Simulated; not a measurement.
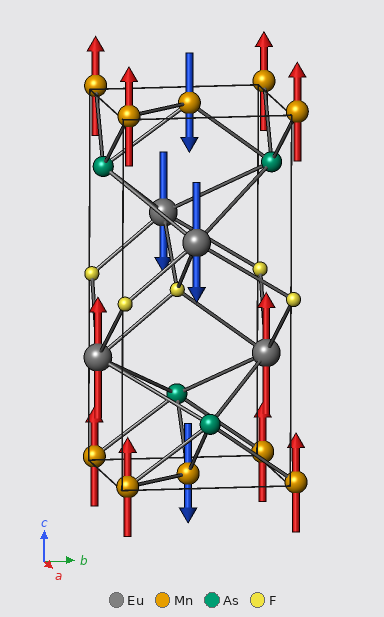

The image is a ball-and-stick drawing of a crystal, viewed slightly off an axis. The edges of the simulation cell are marked. Arrows are the site magnetic moments above 0.25 μB (those induced on non-metal atoms are left out); longer means larger, and red and blue are up and down (without spin-orbit coupling the axis itself is arbitrary).

This is one of several states within 2 meV/atom of each other for EuMnAsF. Method used: unnamed code, DFT, PAW plane waves, r2SCAN. It ran with plane waves up to 500 eV, the zone sampled with 5×5×2 points, Fermi-Dirac smearing of 0.1 eV, collinear spins.

Question: What do the arrows say about the order?

Answer: Antiferromagnetic (within this cell). Site moments: 1 Eu +6.7 μB, 1 Eu −6.5 μB, 1 Mn +3.7 μB and 1 Mn −3.8 μB. The net spin moment of the whole cell is 0.0 μB.

What is drawn is a known structure type with the cell strained and the atoms shaken on purpose; it hasn't been relaxed. It was the input of a calculation with the program.

At this level of theory the cell isn't at rest (forces up to 1.8 eV/Å), so its distances can differ from those at equilibrium, the more so the softer the solid, and its magnetic state may change on relaxation.

Timing: the run behind this (8 atoms in its input) took 2.8 min of wall time on one thread (processor not recorded). The program was a development build.
